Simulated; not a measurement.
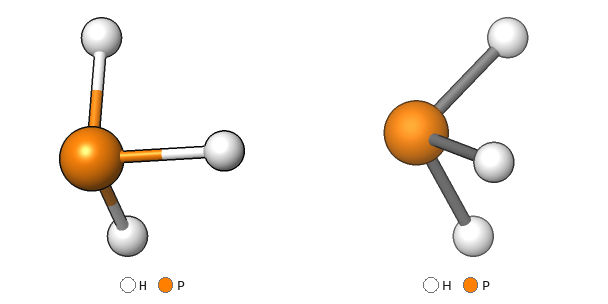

The same structure drawn twice, from different directions.

Describe the molecule.

It has 4 atoms: 1 phosphorus and 3 hydrogen (PH3). The point group is C3v. Coordination: 1 P trigonal pyramidal.

The parts below concern this one geometry. Atoms keep their numbers from picture to picture. The geometry was computed by an optimisation with PBE0-D4/def2-TZVP.

### Dipole moment

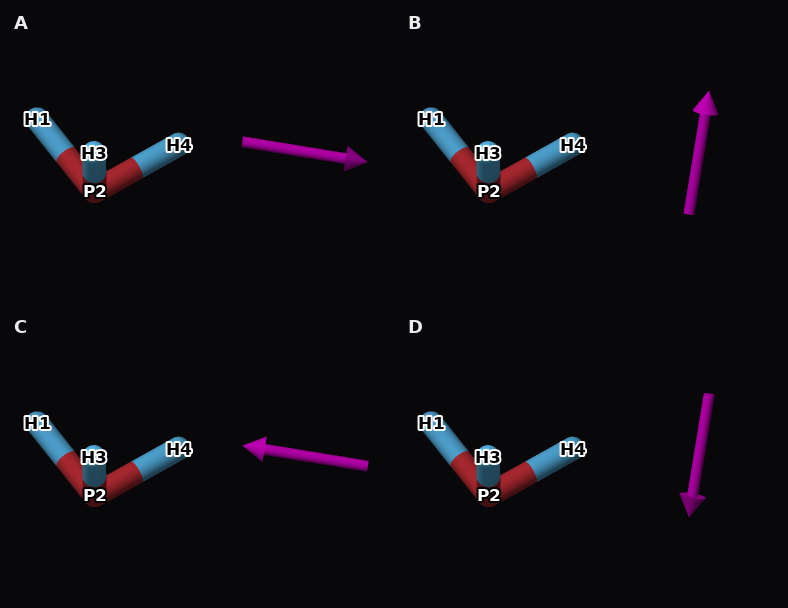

The same molecule four times, each with an arrow. Method: RKS PBE0-D4/def2-TZVP.

Which arrow points along the dipole moment, from the negative to the positive end?

B. The dipole moment is 0.70 D; it points from the side of P2 to the side of H1, H3, H4 (the outermost atoms at the two ends).

### Vibrations

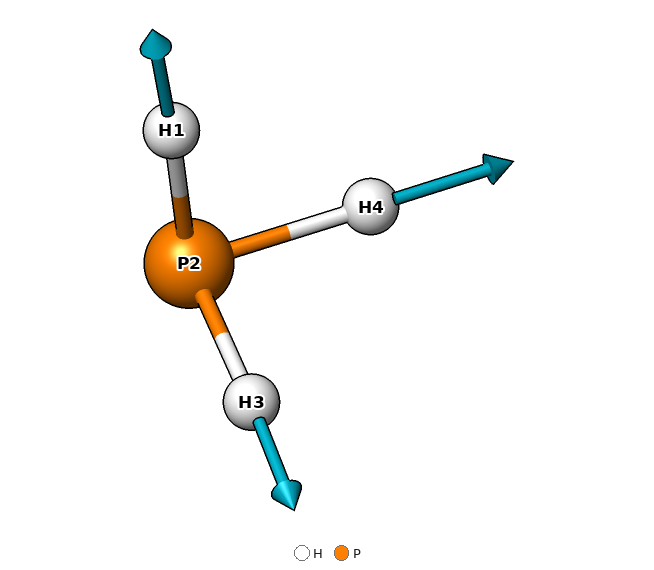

The arrows show one normal mode. Harmonic vibrations computed with RKS PBE0-D4/def2-TZVP at a stationary point of the same level.

Describe the motion.

Mostly in-phase stretching of 3 P–H bonds.

Estimate its harmonic wavenumber.

2413 cm⁻¹; it is mode 4 of 6 counted from the lowest.

### Charges

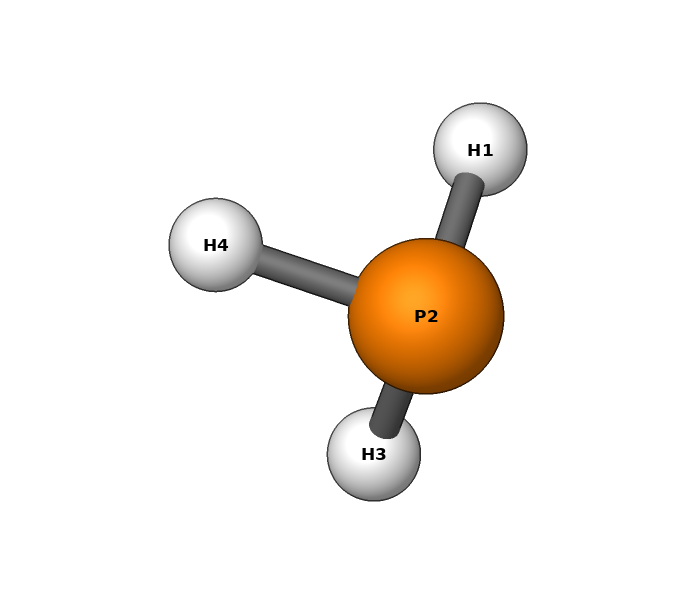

The questions are on Mulliken charges. Level of theory: RKS PBE0-D4/def2-TZVP.

List the Mulliken charges.

```csv
atom,value (e)
H1,0.09
P2,−0.26
H3,0.09
H4,0.09
```

Mulliken values depend strongly on the basis set and can even reverse the polarity of a bond.

Wall time of the runs with 4 atoms in the input: PBE0-D4/def2-TZVP relaxation, 0.65 s; PBE0-D4/def2-TZVP vibrational analysis, 2.6 s. They ran on 4 threads of Arm Neoverse V2. Launch command: `dft run in.yaml --threads 4 --pin off --events-out ev --progress --plain --max-ram 9574MiB`. Each time covers all that its run computed. The hosts were shared, so the times are rough. The program was a development build.
